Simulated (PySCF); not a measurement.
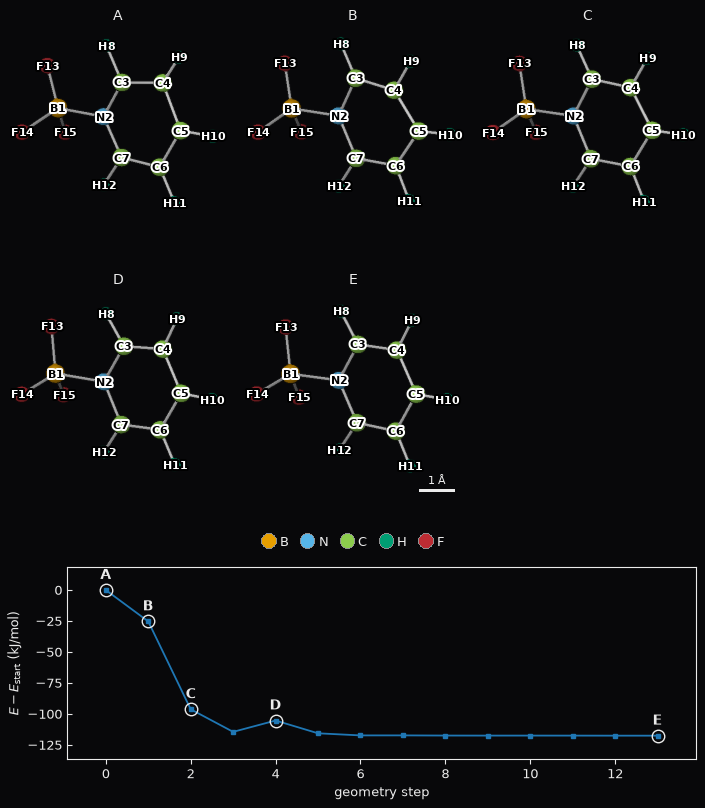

Frames of a relaxation of C₅H₅BF₃N, marked on the history of the run. A ball-and-stick model, seen at a tilt.

The start comes from GFN2-xTB. Its atoms were then displaced at random by about 0.03 Å.

All numbers below come from PySCF, PBE0-D3(BJ)/def2-SVP geometry optimisation, gas phase. 

Question: Describe the path.

Answer: Over 13 geometry steps the energy falls by 117.5 kJ/mol. F13 moves most after the best rigid fit: 0.12 Å. By element the largest moves are F 0.12 Å, B 0.11 Å, C 0.10 Å, H 0.07 Å, N 0.01 Å. Among the contacts that change: B1–F14 1.494 → 1.369 Å, B1–F13 1.268 → 1.371 Å, C4–C5 1.473 → 1.393 Å, C3–H8 1.165 → 1.091 Å. Bond angles that change, for instance: C3–C4–H9 131.7° → 119.8°, C4–C3–H8 113.2° → 123.7°, C3–C4–C5 109.8° → 118.8°. From step 0 to 1: C4 moves most (0.24 Å), energy −25.3 kJ/mol. From step 1 to 2: H9 moves most (0.11 Å), energy −70.9 kJ/mol. From step 2 to 4: H8 moves most (0.13 Å), energy −9.07 kJ/mol. From step 4 to 13: F13 moves most (0.08 Å), energy −12.2 kJ/mol.

The PBE0-D3(BJ)/def2-SVP geometry optimisation behind this (15 atoms in its input) took 3.2 min on one thread of Arm Neoverse V2, with a peak memory of 0.68 GiB. The host was shared with other jobs, which can slow a run.
